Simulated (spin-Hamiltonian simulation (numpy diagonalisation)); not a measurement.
# Two EPR spectra of an O⁻ hole

Both are simulated powder spectra of a hole on one oxygen ion (O⁻) at 9.8 GHz, from spin Hamiltonians that differ in one respect. Spectrum 1 has spin S = 1/2; g = 2.0534, 2.0598 and 2.0020 along x, y and z; A⊥(¹⁷O) = 44.7 MHz and A∥(¹⁷O) = −303 MHz for the 0.04 % of O atoms that are ¹⁷O.

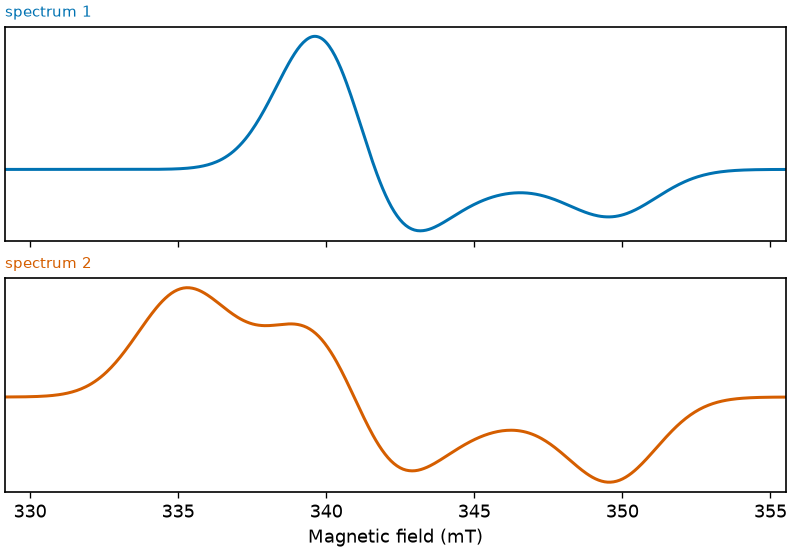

**Which parameter differs in spectrum 2?**

g along y went from 2.0598 to 2.0898. For crystallites with that axis along the field, this moves the resonance from 339.9 to 335.1 mT (hyperfine splitting left out). Signals of the other axes stay where they were.
